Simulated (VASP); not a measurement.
# Band edges against the vacuum: Ge(110), part 2 of 4

Where do the bulk band edges lie against the vacuum outside Ge(110)? The crystal is strained by -1 % in the plane, against this functional's own lattice.

VASP 6.6.1; PBE; plane waves and PAW (Ge).

So far. Step 2 (Relax the host again, on a new basis): The start already met the threshold, so nothing moved. Step 3 (Band edges of the bulk): The run ends at a pressure of -0.19 GPa.

## 4. Relax the strained bulk along the normal

System of this step: Ge. Symmetry: Imma, No. 74, orthorhombic system. Conventional cell: a = 4.052 Å, b = 4.093 Å, c = 5.731 Å, α = 90.00°, β = 90.00°, γ = 90.00°. Ge has 4 Ge at 2.48 to 2.50 Å nearest.

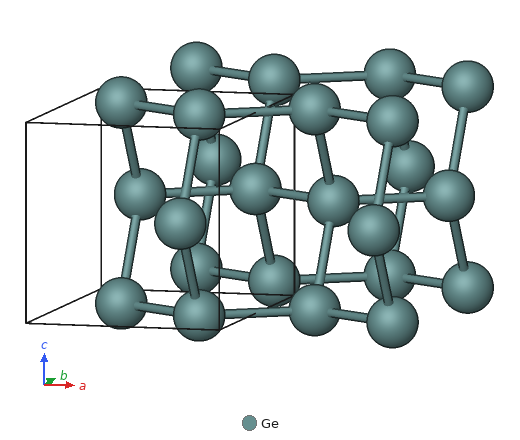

The cell of this step (germanium teal). 2×2×1 cells are drawn. Some periodic images of atoms are drawn too.

With the plane strained, the crystal finds a new spacing along the normal.

Input file INCAR:

```
SYSTEM = Ge
PREC = Accurate
ENCUT = 420
EDIFF = 1E-06
NELM = 120
ISMEAR = 0
SIGMA = 0.03
LREAL = .FALSE.
ALGO = Normal
GGA = PE
NBANDS = 14
LORBIT = 11
LWAVE = .FALSE.
LCHARG = .FALSE.
KPAR = 4
IBRION = 2
NSW = 30
ISIF = 3
EDIFFG = -0.01
POTIM = 0.4
LATTICE_CONSTRAINTS = .FALSE. .FALSE. .TRUE.
```

Input file POSCAR:

```
Ge
1.0
    4.0524922713      0.0000000000      0.0000000000
    0.0000000000      5.7310895316      0.0000000000
    0.0000000000      0.0000000000      4.0934265367
Ge
4
Direct
    0.2500000000      0.8750000000      0.5000000000
    0.7500000000      0.1250000000      0.5000000000
    0.7500000000      0.3750000000      0.0000000000
    0.2500000000      0.6250000000      0.0000000000
```

Input file KPOINTS:

```
Automatic mesh
0
Gamma
7 5 7
0 0 0
```

PAW data sets: Ge (PBE family, release 64).

Run with:

```console
$ mpirun -np 4 vasp_std
```

Log:

```text
[banner, memory and clock lines left out]
running    4 mpi-ranks, on    1 nodes
 distrk:  each k-point on    1 cores,    4 groups
 distr:  one band on    1 cores,    1 groups

 POSCAR found type information on POSCAR Ge
 POSCAR found :  1 types and       4 ions
 LDA part: xc-table for (Slater+PW92), standard interpolation
 POSCAR, INCAR and KPOINTS ok, starting setup
 FFT: planning ... GRIDC
 FFT: planning ... GRID_SOFT
 FFT: planning ... GRID
 WAVECAR not read
 entering main loop
       N       E                     dE             d eps       ncg     rms          rms(c)
DAV:   1     0.419641759471E+02    0.41964E+02   -0.51375E+03  1344   0.776E+02
DAV:   2    -0.150471909174E+02   -0.57011E+02   -0.52407E+02  1808   0.122E+02
DAV:   3    -0.180788040358E+02   -0.30316E+01   -0.29972E+01  1776   0.303E+01
DAV:   4    -0.181038537562E+02   -0.25050E-01   -0.25036E-01  1530   0.298E+00
DAV:   5    -0.181040517405E+02   -0.19798E-03   -0.19784E-03  1730   0.256E-01    0.406E+00
DAV:   6    -0.179958540427E+02    0.10820E+00   -0.44816E-02  1500   0.115E+00    0.249E+00
DAV:   7    -0.179456686829E+02    0.50185E-01   -0.10064E-01  1512   0.178E+00    0.158E-01
DAV:   8    -0.179480272643E+02   -0.23586E-02   -0.41371E-03  1524   0.335E-01    0.399E-02
DAV:   9    -0.179483420996E+02   -0.31484E-03   -0.29777E-04  1686   0.104E-01    0.227E-02
DAV:  10    -0.179483652848E+02   -0.23185E-04   -0.44269E-05  1512   0.402E-02    0.407E-03
DAV:  11    -0.179483669244E+02   -0.16396E-05   -0.82070E-07  1314   0.543E-03    0.148E-03
DAV:  12    -0.179483673922E+02   -0.46773E-06   -0.58931E-07  1068   0.505E-03
   1 F= -.17948367E+02 E0= -.17948300E+02  d E =-.179484E+02
 curvature:   0.00 expect dE= 0.000E+00 dE for cont linesearch  0.000E+00
 trial: gam= 0.00000 g(F)=  0.109E-02 g(S)=  0.316E-03 ort = 0.000E+00 (trialstep = 0.100E+01)
 search vector abs. value=  0.141E-02
 bond charge predicted
       N       E                     dE             d eps       ncg     rms          rms(c)
DAV:   1    -0.179495023382E+02   -0.11354E-02   -0.99628E-03  1512   0.572E-01    0.448E-02
DAV:   2    -0.179494488717E+02    0.53466E-04   -0.53965E-04  1572   0.119E-01    0.244E-02
DAV:   3    -0.179494129559E+02    0.35916E-04   -0.45552E-05  1650   0.378E-02    0.615E-03
DAV:   4    -0.179494111130E+02    0.18429E-05   -0.82580E-06  1596   0.150E-02    0.368E-03
DAV:   5    -0.179494114376E+02   -0.32459E-06   -0.50492E-07   912   0.431E-03
   2 F= -.17949411E+02 E0= -.17949321E+02  d E =-.104405E-02
[...]
3 F= -.17949779E+02 E0= -.17949653E+02  d E =-.141191E-02
 curvature:  -0.97 expect dE=-0.148E-03 dE for cont linesearch -0.711E-07
 trial: gam= 0.10107 g(F)=  0.314E-04 g(S)=  0.121E-03 ort = 0.102E-04 (trialstep = 0.122E+01)
 search vector abs. value=  0.169E-03
 bond charge predicted
       N       E                     dE             d eps       ncg     rms          rms(c)
DAV:   1    -0.179499122768E+02   -0.13337E-03   -0.35751E-03  1566   0.323E-01    0.375E-02
DAV:   2    -0.179498771365E+02    0.35140E-04   -0.21043E-04  1512   0.796E-02    0.222E-02
DAV:   3    -0.179498477775E+02    0.29359E-04   -0.49956E-05  1620   0.396E-02    0.368E-03
DAV:   4    -0.179498477783E+02   -0.78859E-09   -0.56010E-06  1458   0.125E-02
   4 F= -.17949848E+02 E0= -.17949723E+02  d E =-.684741E-04
 trial-energy change:   -0.000068  1 .order   -0.000073   -0.000187    0.000040
 step:   0.9769(harm=  1.0023)  dis= 0.00022  next Energy=   -17.949852 (dE=-0.724E-04)
 reached required accuracy - stopping structural energy minimisation
```

Run time: 38 s. Hardware: 4 MPI ranks of AMD EPYC 7571, shared host; peak memory 0.69 GiB; 2.4 min of CPU time.

From OUTCAR (step 4):

```text
  LATTYP: Found a simple orthorhombic cell.
 ALAT       =     4.0524922713
 B/A-ratio  =     1.0101010101
 C/A-ratio  =     1.4142135624

 Subroutine GETGRP returns: Found  8 space group operations
 (whereof  4 operations were pure point group operations)

The static configuration has the point symmetry C_2h.
 The point group associated with its full space group is D_2h.

 Found     48 irreducible k-points:

   k-points           NKPTS =     48   k-points in BZ     NKDIM =     48   number of bands    NBANDS=     14

   dimension x,y,z NGX =    28 NGY =   40 NGZ =   28
   dimension x,y,z NGXF=    56 NGYF=   80 NGZF=   56

   ENCUT  =  420.0 eV  30.87 Ry    5.56 a.u.   6.77  9.58  6.84*2*pi/ulx,y,z

   NELECT =      16.0000    total number of electrons

 E-fermi :   3.3338

 k-point     1 :       0.0000    0.0000    0.0000
  band No.  band energies     occupation
    ...
      3      -5.3209      2.00000
      4       0.3003      2.00000
      5       0.4737      2.00000
      6       2.8881      2.00000
      7       3.2419      1.99999
      8       3.3584      0.24592
      9       3.3701      0.08703
     10       3.9645      0.00000
     11       4.1985      0.00000
     12       5.7795      0.00000
    ...

 k-point     2 :       0.1429    0.0000    0.0000
  band No.  band energies     occupation
    ...
      4      -0.1918      2.00000
      5       0.4414      2.00000
      6       1.1510      2.00000
      7       2.7005      2.00000
      8       3.1284      2.00000
      9       4.0936      0.00000
     10       4.3067      0.00000
     11       5.5086      0.00000
     12       5.9598      0.00000
     13       6.0971      0.00000
    ...

  Total        0.8822239      0.5543072     -0.0227309     -0.0000000      0.0000000      0.0000000
  in kB       14.7913156      9.2934841     -0.3811049     -0.0000000      0.0000000      0.0000000
  external PRESSURE =       7.9012316 kB  Pullay stress =       0.0000000 kB

  energy-cutoff  :      420.00
  volume of cell :       95.56
      direct lattice vectors                 reciprocal lattice vectors
     4.052492271  0.000000000  0.000000000     0.246761729  0.000000000  0.000000000
     0.000000000  5.731089532  0.000000000     0.000000000  0.174486892  0.000000000
     0.000000000  0.000000000  4.114558007     0.000000000  0.000000000  0.243039471

 POSITION                                       TOTAL-FORCE (eV/Angst)
 -----------------------------------------------------------------------------------
      1.01312      5.00822      2.05728         0.000000     -0.004651     -0.000000
      3.03937      0.72287      2.05728        -0.000000      0.004651      0.000000
      3.03937      2.14268      0.00000         0.000000     -0.004651      0.000000
      1.01312      3.58841      4.11456        -0.000000      0.004651      0.000000
 -----------------------------------------------------------------------------------
    total drift:                                0.000000      0.000000     -0.000000

  FREE ENERGIE OF THE ION-ELECTRON SYSTEM (eV)
  ---------------------------------------------------
  free  energy   TOTEN  =       -17.9498477783 eV

  energy  without entropy=      -17.9495977724  energy(sigma->0) =      -17.94972278

 total charge
# of ion       s       p       d       tot
------------------------------------------
    1        1.136   1.207   0.054   2.398
    2        1.136   1.207   0.054   2.398
    3        1.136   1.207   0.054   2.398
    4        1.136   1.207   0.054   2.398
--------------------------------------------------
tot          4.545   4.830   0.217   9.592

[... 1 part as in an earlier step ...]

[... 7 further parts left out ...]
```

The k-mesh is coarse for a metal. The run keeps the 8 symmetry operations of its start, so it cannot find a distortion of lower symmetry.

Step by step:

| step | energy less that of the first step (eV) | largest force (eV/Å) | pressure (GPa) | volume (Å³) |
| --- | --- | --- | --- | --- |
| 1 | 0.0000 | 0.0841 | 1.09 | 95.07 |
| 2 | -0.0010 | 0.0352 | 0.98 | 95.24 |
| 3 | -0.0014 | 0.0143 | 0.88 | 95.42 |
| 4 | -0.0015 | 0.0047 | 0.79 | 95.56 |

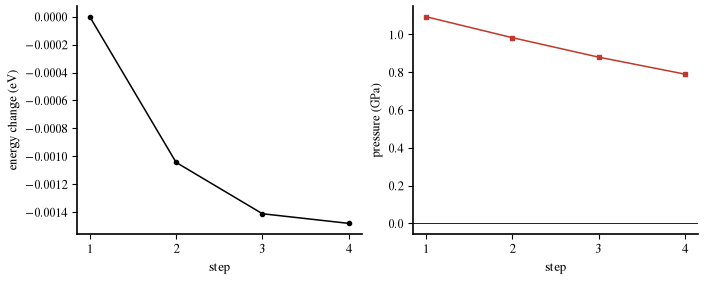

Energy and pressure along the relaxation.

| cell as run | before | after | change |
| --- | --- | --- | --- |
| a (Å) | 4.052 | 4.052 | -0.0 % |
| b (Å) | 5.731 | 5.731 | -0.0 % |
| c (Å) | 4.093 | 4.115 | +0.5 % |
| volume (Å³/atom) | 23.77 | 23.89 | +0.5 % |

Final coordinates:

```
Ge
1.0
     4.05249    0.00000    0.00000
     0.00000    5.73109    0.00000
     0.00000    0.00000    4.11456
Ge
4
Direct
  0.25000 0.87387 0.50000
  0.75000 0.12613 0.50000
  0.75000 0.37387 0.00000
  0.25000 0.62613 0.00000
```

Numbers from this step:

| Property | Result |
| --- | --- |
| electronic cycles | 26 |
| electrons | 16 |
| free energy (TOTEN) | -17.95 eV |
| energy at zero smearing | -17.95 eV |
| Fermi energy | 3.334 eV |

The run ended after 4 ionic steps, 0.001 eV below its first step, once forces and stress met EDIFFG = -0.01.

## 5. Band edges of the strained bulk

The strained bulk gives the band edges and core potentials for the line-up.

Input file INCAR:

```
SYSTEM = Ge
PREC = Normal
ENCUT = 320
EDIFF = 1E-06
NELM = 120
ISMEAR = 0
SIGMA = 0.03
LREAL = .FALSE.
ALGO = Normal
GGA = PE
NBANDS = 14
LORBIT = 11
LWAVE = .FALSE.
LCHARG = .FALSE.
KPAR = 4
```

Input file POSCAR:

```
Ge
1.0
    4.0524922713      0.0000000000      0.0000000000
    0.0000000000      5.7310895316      0.0000000000
    0.0000000000      0.0000000000      4.1145580068
Ge
4
Direct
    0.2500000000      0.8738689132      0.5000000000
    0.7500000000      0.1261310868      0.5000000000
    0.7500000000      0.3738689132      0.0000000000
    0.2500000000      0.6261310868      0.0000000000
```

Input file KPOINTS:

```
Automatic mesh
0
Gamma
11 8 11
0 0 0
```

Run with:

```console
$ mpirun -np 4 vasp_std
```

Log:

```text
[... set-up lines as in an earlier step ...]
 entering main loop
       N       E                     dE             d eps       ncg     rms          rms(c)
DAV:   1     0.338910944730E+02    0.33891E+02   -0.43272E+03  5048   0.620E+02
DAV:   2    -0.155655230490E+02   -0.49457E+02   -0.45809E+02  6954   0.112E+02
DAV:   3    -0.180937604384E+02   -0.25282E+01   -0.25087E+01  6396   0.270E+01
DAV:   4    -0.181116950792E+02   -0.17935E-01   -0.17920E-01  5832   0.254E+00
DAV:   5    -0.181118609481E+02   -0.16587E-03   -0.16583E-03  6450   0.219E-01    0.404E+00
DAV:   6    -0.180069843641E+02    0.10488E+00   -0.43313E-02  5514   0.112E+00    0.247E+00
DAV:   7    -0.179582344630E+02    0.48750E-01   -0.97810E-02  5592   0.175E+00    0.156E-01
DAV:   8    -0.179605425641E+02   -0.23081E-02   -0.41378E-03  5622   0.335E-01    0.404E-02
DAV:   9    -0.179608505387E+02   -0.30797E-03   -0.28892E-04  6372   0.103E-01    0.238E-02
DAV:  10    -0.179608762408E+02   -0.25702E-04   -0.40511E-05  5712   0.380E-02    0.319E-03
DAV:  11    -0.179608784279E+02   -0.21871E-05   -0.20274E-06  6216   0.847E-03    0.162E-03
DAV:  12    -0.179608787964E+02   -0.36852E-06   -0.63566E-07  3942   0.510E-03
   1 F= -.17960879E+02 E0= -.17960833E+02  d E =-.922079E-04
```

It took 22 s on 4 MPI ranks; peak memory 0.71 GiB; 82 s of CPU time.

From OUTCAR (step 5):

```text
   k-points           NKPTS =    180   k-points in BZ     NKDIM =    180   number of bands    NBANDS=     14

   ENCUT  =  320.0 eV  23.52 Ry    4.85 a.u.   5.91  8.36  6.00*2*pi/ulx,y,z

   NELECT =      16.0000    total number of electrons

 E-fermi :   3.3468

 k-point     1 :       0.0000    0.0000    0.0000
  band No.  band energies     occupation
    ...
      4       0.2987      2.00000
      5       0.4736      2.00000
      6       2.8868      2.00000
      7       3.2393      2.00000
      8       3.3580      0.59670
      9       3.3704      0.26563
     10       3.9628      0.00000
     11       4.1992      0.00000
     12       5.7791      0.00000
     13       5.8136      0.00000
    ...

  Total        0.8121129      0.6113511     -0.1302432     -0.0000000      0.0000000      0.0000000
  in kB       13.6158388     10.2498786     -2.1836505     -0.0000000      0.0000000      0.0000000
  external PRESSURE =       7.2273556 kB  Pullay stress =       0.0000000 kB

 POSITION                                       TOTAL-FORCE (eV/Angst)
 -----------------------------------------------------------------------------------
      1.01312      5.00822      2.05728        -0.000000      0.012546      0.000000
      3.03937      0.72287      2.05728         0.000000     -0.012546     -0.000000
      3.03937      2.14268      0.00000         0.000000      0.012546      0.000000
      1.01312      3.58841      0.00000        -0.000000     -0.012546      0.000000
 -----------------------------------------------------------------------------------
    total drift:                                0.000000     -0.000000     -0.000000

  FREE ENERGIE OF THE ION-ELECTRON SYSTEM (eV)
  ---------------------------------------------------
  free  energy   TOTEN  =       -17.9608787964 eV

  energy  without entropy=      -17.9607865885  energy(sigma->0) =      -17.96083269

[... 2 parts as in an earlier step ...]

[... 13 further parts left out ...]
```

This step gave:

```
electronic cycles   : 12
free energy (TOTEN) : -17.96 eV
Fermi energy        : 3.347 eV
```

The run ends at a pressure of 0.72 GPa, with forces up to 0.013 eV/Å.

(Part 2 of 4 ends here.)

[Lines on the potential files, build, host, timing and source positions are cut from VASP's logs without a mark.]

[Logs are printed without paths, hosts, clocks, repeated set-up lines and the standing remarks that a program may print on its own settings, such as how far it seeks lower states.]

[Hosts, paths, dates, database ids (printed as entryN), source tags and the programs' standing remarks are cut or masked in the printed files.]

[Runs that stopped without an error message from VASP are left out.]

[In band tables of VASP the shares of atoms and orbitals are scaled to a sum of 1 inside the atoms' spheres.]
